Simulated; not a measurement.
**Single-point calculation, with input and output: Hf₃O₂**

System: Hf₃O₂ (P-3m1, 5 atoms in the cell).
Method: DFT, PBE, plane waves, PAW, no spin polarisation.

The structure was built on a prototype by a generator; it need not be a known phase. Figures and captions count atoms from 1; the log counts them from 0 in places.

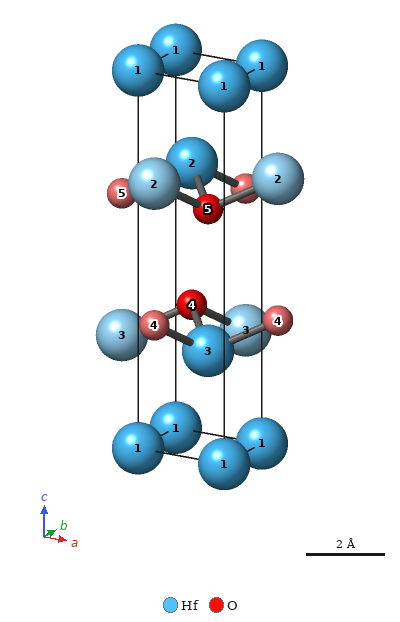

**Figure 1.** The input geometry (ball-and-stick view of the cell of the calculation, seen slightly off an axis; neighbours outside the cell are drawn fainter; atoms are numbered from 1 in the order of the input).

### Summary

```csv
quantity,value
outcome,converged
space group (tolerance 0.01 Å),P-3m1 (164)
electrons treated,90
free energy,−48303.0984 eV
Fermi energy,15.564 eV
gap on the k-point mesh,none (metallic)
pressure,0.01 GPa
largest force (length of the vector),0.001 eV/Å
hardware,"1 thread of Arm Neoverse V2, 128 GiB of memory available, shared host"
wall time,24 s
peak memory,0.6 GiB
```

### Notes

Settings chosen away from the usual ones: scf.n_extra_bands set to 32. Spin–orbit coupling is left out, which matters for Hf.

### Input file
```yaml
crystal:
  lattice:
    - [3.2652082774, 0.0, 0.0]
    - [-1.6326041387, 2.8277533169, 0.0]
    - [0.0, 0.0, 9.8680658017]
  atoms:
    - { symbol: Hf, position: [0.0, 0.0, 0.0] }
    - { symbol: Hf, position: [0.3333333333, 0.6666666667, 0.7324431859] }
    - { symbol: Hf, position: [0.6666666667, 0.3333333333, 0.2675568141] }
    - { symbol: O, position: [0.3333333333, 0.6666666667, 0.3573172872] }
    - { symbol: O, position: [0.6666666667, 0.3333333333, 0.6426827128] }
basis:
  ecutwfc: 420
kpoints:
  mp_grid: { grid: [12, 12, 4] }
hamiltonian:
  xc: pbe
scf:
  occupations: { method: gaussian, width: 0.1 }
  n_extra_bands: 32
output:
  forces: true
  eigenvalues: true
  stress: true
```

Launched with:
```bash
dft run input.yaml --threads 1 --pin off --max-ram 2560MiB --backend cpu --events-out ev --progress --plain --runs-dir out
```

### What the program printed
```
scf.n_extra_bands = 32 over 45 filled bands (N_el = 90.0): the run solves 77 bands
Engine: dft, aarch64-unknown-linux-gnu
Pseudopotentials: kind: paw
Pseudopotential: Hf, paw, valence charge 26, recommended cutoff 420 eV (normal), Hf.paw
Pseudopotential: O, paw, valence charge 6, recommended cutoff 420 eV (normal), O.paw
Functional definition: PBE
  parameter kappa = 0.804
  parameter beta = 0.06672455060314922
  exchange = pbe_x(kappa = kappa, mu = beta*pi^2/3)
  correlation = pbe_c(beta = beta)
Crystal: 5 atoms, lattice volume = 91.114 Å³
Basis set: ecut = 420 eV, 1821 PW (Γ), exchange–correlation on 48×48×144 points (8 copies of the dense FFT grid, shifted against one another)
Bands: 77, of which v1, the nominal top of the filled ones, is band 45 counted from 1 (44 counted from 0)
Symmetry: 12 space group operations
Space group: P-3m1 (ITA 164), of the structure as read, at distance tolerance 4.5e-5 Å
k-points: 69 of 576
Non-local potential: Hf, projectors of the file, l = 0: 3, l = 1: 2, l = 2: 2, l = 3: 3
Non-local potential: O, projectors of the file, l = 0: 2, l = 1: 2, l = 2: 1
PAW form: soft (Blöchl's): semilocal exchange-correlation on the pseudo side does not see the compensation charge
PAW one-centre angular grid: Hf, 590 points (default); XC on 64 Gauss nodes
PAW one-centre angular grid: O, 110 points (default); XC on 64 Gauss nodes
Initial density: superposition of atomic densities (neutral atoms: chi_scale 0, normalization atom), corrected by the library's trained network
Initial wavefunctions: pseudopotential atomic-orbital guess
Functional: x = pbe(κ = 0.804, μ = 0.2195149727645171), c = pbe(β = 0.06672455060314922)
SCF iter   1: F=—  HF=-48303.136842 eV  |F-HF|=—  |Δ(HF+E_count)|=         —  Δρ=1.02e-2  dr2=5.55e-1  ethr=1.77e-3  ⟨swp⟩=5.1  Hψ=19561  notcnv=0  defer=811
preconditioner: auto → LDOS  [metal: Δε(μ)=0.052 eV  Ē_g=24.755 eV  σ=0.100 eV  W_gap=0.28  n_scr=38 (ndim 8)  ℏωp=35.7 eV  f_vac=0.114  D(μ)=2.51/eV (n_scr^D=12)  β→1.0]
SCF iter   2: F=—  HF=-48303.113916 eV  |F-HF|=—  |Δ(HF+E_count)|=   2.29e-2  Δρ=6.25e-3  dr2=2.24e-1  ethr=6.17e-4  ⟨swp⟩=2.0  Hψ=6555  notcnv=0  defer=1742
SCF iter   3: F=—  HF=-48303.099210 eV  |F-HF|=—  |Δ(HF+E_count)|=   1.47e-2  Δρ=1.76e-3  dr2=8.75e-3  ethr=2.49e-4  ⟨swp⟩=2.0  Hψ=4258  notcnv=0  defer=1742
SCF iter   4: F=—  HF=-48303.098430 eV  |F-HF|=—  |Δ(HF+E_count)|=   7.80e-4  Δρ=5.11e-4  dr2=2.53e-4  ethr=9.72e-6  ⟨swp⟩=2.0  Hψ=6166  notcnv=0  defer=1742
SCF iter   5: F=—  HF=-48303.098404 eV  |F-HF|=—  |Δ(HF+E_count)|=   2.61e-5  Δρ=2.04e-4  dr2=4.91e-5  ethr=2.81e-7  ⟨swp⟩=2.1  Hψ=6592  notcnv=0  defer=1742
SCF iter   6: F=—  HF=-48303.098413 eV  |F-HF|=—  |Δ(HF+E_count)|=   8.67e-6  Δρ=8.23e-5  dr2=3.14e-6  ethr=5.46e-8  ⟨swp⟩=2.1  Hψ=8191  notcnv=0  defer=1456
SCF iter   7: F=—  HF=-48303.098414 eV  |F-HF|=—  |Δ(HF+E_count)|=   1.47e-6  Δρ=2.13e-5  dr2=4.18e-7  ethr=3.49e-9  ⟨swp⟩=2.2  Hψ=6680  notcnv=0  defer=1456
SCF iter   8: F=-48303.098414 eV  HF=-48303.098414 eV  |F-HF|=7.77e-9  |Δ(HF+E_count)|=   1.65e-7  Δρ=4.94e-6  dr2=1.37e-8  ethr=1.11e-10  ⟨swp⟩=13.5  Hψ=32486  notcnv=0
SCF 1 converged in 8 iterations: F = -48303.098414 eV  dr2 = 1.37e-8
  greatest PAW one-centre occupation: 0.999 electrons in one spin orbital (limit 2), on the Hf atom at site 2 (counted from 0), in its partial waves of l = 0
```

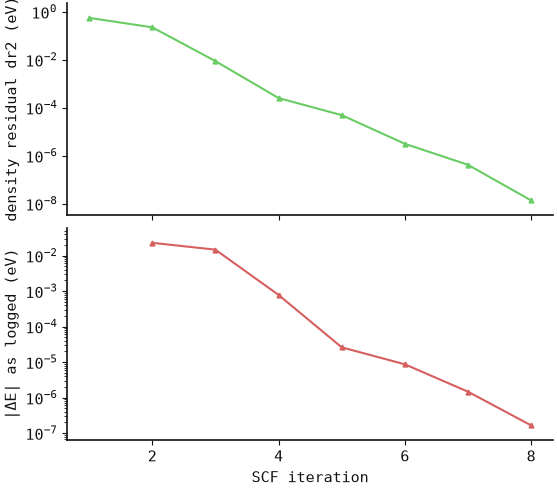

**Figure 2.** Convergence of the self-consistent field: density residual dr2 and size of the energy change against the SCF iteration. The residual falls at every step.

```
SCF converged after 8 iterations
Free energy (F): -48303.098414 eV
Harris-Foulkes:  -48303.098414 eV  (|F-HF|=7.77e-9)
Internal energy: -48303.081712 eV  (E = F + TS)
E sigma→0 (E₀):  -48303.090063 eV
Entropy (-TS):   -0.016702 eV (-3.340 meV/atom)
Fermi energy:    15.563688 eV
--- Per-component energies (eV) ---
  E_band       = -186.847594
  E_kinetic    = 1615.309034
  E_local      = -19265.096372  (includes V_loc(G=0)·N_el)
  E_nonlocal   = -3636.307231
  E_hartree    = 8941.788500
  E_xc         = -1045.509800
  E_vxc        = -983.840439  (∫ρ·V_xc dr)
  E_paw        = -21097.947801  (= ΣΔE_a)
  E_vpaw       = 4199.509782  (= ΣTr[D̂ρ^β])
  E_aug_tail   = 0.004897  (compensation charges beyond the density's cutoff)
  E_ewald      = -13815.322939
  E_smearing   = -0.016702  (= −TS)
  E_closure    = 0.000000  (closes the sum)
  Σ components = -48303.098414   (vs F -48303.098414, Δ=0.00e0)
--- Forces (eV/Å), atoms counted from 1 ---
  atom   1  Hf    -0.00000000     0.00000000     0.00000000
  atom   2  Hf     0.00000000     0.00000000     0.00046848
  atom   3  Hf     0.00000000    -0.00000000    -0.00046848
  atom   4  O     -0.00000000     0.00000000    -0.00116097
  atom   5  O      0.00000000    -0.00000000     0.00116097
  max |Σ_I F_I| component: 4.63e-17 eV/Å
--- Stress (GPa, compression-positive) ---
        0.002241       0.000000       0.000000
        0.000000       0.002241       0.000000
        0.000000       0.000000       0.028946
  P = ⅓ Tr σ = 0.0111 GPa (0.111 kbar)
--- Band table (eV; the first three rows and the last of 69) ---
  k-point 0: bands = ["-46.9081", "-46.9078", "-45.8260", "-15.7066", "-15.6791", "-15.3925", "-15.3925", "-15.3919", "-15.3919", "-14.3946", "-14.2792", "-14.2792", "-4.2589", "-4.1539", "3.1713", "3.1713", "3.1714", "3.1714", "3.1748", "3.1750", "3.2191", "3.2191", "3.2193", "3.2193", "3.2477", "3.2573", "3.2588", "3.2588", "4.1505", "4.1990", "4.1990", "4.2156", "4.2371", "4.2457", "4.2457", "8.9535", "9.7058", "9.7058", "9.7500", "9.7500", "9.8400", "10.2902", "13.9616", "14.5524", "17.1609", "17.1609", "17.8327", "18.1432", "18.1432", "18.2822", "18.6073", "18.6073", "19.2958", "19.2958", "19.5179", "20.9356", "20.9356", "21.1373", "22.2081", "22.2081", "25.2338", "26.3950", "27.0920", "28.9368", "30.7367", "30.7367", "31.2801", "32.6707", "32.6707", "32.6716", "32.6716", "33.0042", "34.7182", "35.1480", "35.6330", "35.6330", "36.4258"]
  k-point 1: bands = ["-46.9080", "-46.9079", "-45.8260", "-15.7089", "-15.6767", "-15.3925", "-15.3925", "-15.3918", "-15.3918", "-14.3947", "-14.2792", "-14.2792", "-4.2575", "-4.1553", "3.1713", "3.1713", "3.1714", "3.1714", "3.1748", "3.1749", "3.2191", "3.2191", "3.2193", "3.2193", "3.2479", "3.2571", "3.2588", "3.2588", "4.1505", "4.1990", "4.1990", "4.2156", "4.2371", "4.2457", "4.2457", "9.0117", "9.6183", "9.7084", "9.7084", "9.7476", "9.7476", "10.4991", "13.7273", "14.7614", "17.1646", "17.1646", "17.7135", "18.1198", "18.1198", "18.4120", "18.6333", "18.6333", "19.2867", "19.2867", "19.6393", "20.8985", "20.9560", "20.9560", "22.1855", "22.1855", "25.2089", "26.3704", "27.5604", "28.8296", "30.8567", "30.8567", "31.1033", "32.3128", "32.3128", "32.6018", "32.7915", "32.7915", "34.0515", "35.8056", "35.8056", "36.3555", "36.6580"]
  k-point 2: bands = ["-46.9080", "-46.9079", "-45.8260", "-15.7109", "-15.6747", "-15.3926", "-15.3926", "-15.3918", "-15.3918", "-14.3948", "-14.2792", "-14.2792", "-4.2560", "-4.1567", "3.1713", "3.1713", "3.1713", "3.1713", "3.1748", "3.1749", "3.2191", "3.2191", "3.2193", "3.2193", "3.2481", "3.2568", "3.2588", "3.2588", "4.1505", "4.1990", "4.1990", "4.2156", "4.2371", "4.2457", "4.2457", "9.1055", "9.4241", "9.7112", "9.7112", "9.7447", "9.7447", "10.6479", "13.5550", "14.9053", "17.1684", "17.1684", "17.6344", "18.0984", "18.0984", "18.4875", "18.6573", "18.6573", "19.2777", "19.2777", "19.8622", "20.5765", "20.9766", "20.9766", "22.1623", "22.1623", "25.1812", "26.4071", "28.0375", "28.7519", "30.7829", "31.0116", "31.0116", "32.0431", "32.0431", "32.1083", "32.7992", "32.7992", "34.2884", "35.9059", "35.9059", "36.1571", "37.0649"]
  k-point 68: bands = ["-46.8727", "-46.8727", "-45.7961", "-15.9483", "-15.9483", "-15.7562", "-15.7460", "-15.5374", "-15.5374", "-14.5859", "-14.5859", "-14.3446", "-3.6299", "-3.6299", "3.1748", "3.1748", "3.1903", "3.1903", "3.2007", "3.2009", "3.2068", "3.2068", "3.2097", "3.2105", "3.2274", "3.2274", "3.2481", "3.2481", "4.1622", "4.1987", "4.2067", "4.2067", "4.2289", "4.2289", "4.2569", "9.4612", "9.6849", "10.1032", "10.1032", "10.7803", "10.7803", "13.9526", "14.8805", "14.8805", "15.0266", "15.0687", "15.0687", "17.7908", "18.6414", "18.8647", "18.8647", "19.3229", "19.3229", "21.1133", "22.0688", "22.0688", "23.5193", "23.6231", "23.6231", "24.3488", "25.5384", "25.5384", "27.1764", "27.2069", "27.2069", "27.9306", "27.9306", "28.3744", "29.7125", "30.4277", "33.4801", "33.4801", "33.8701", "33.8701", "34.4743", "36.5221", "36.8125"]
```

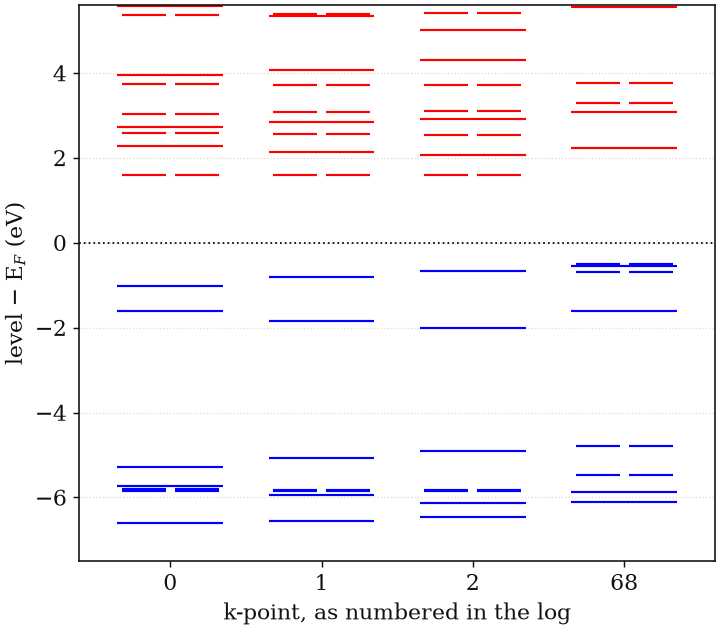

**Figure 3.** Kohn–Sham levels near the Fermi level (dotted) at the few k-points that the log prints; levels within 0.02 eV of each other stand side by side. The system is metallic on the full mesh.
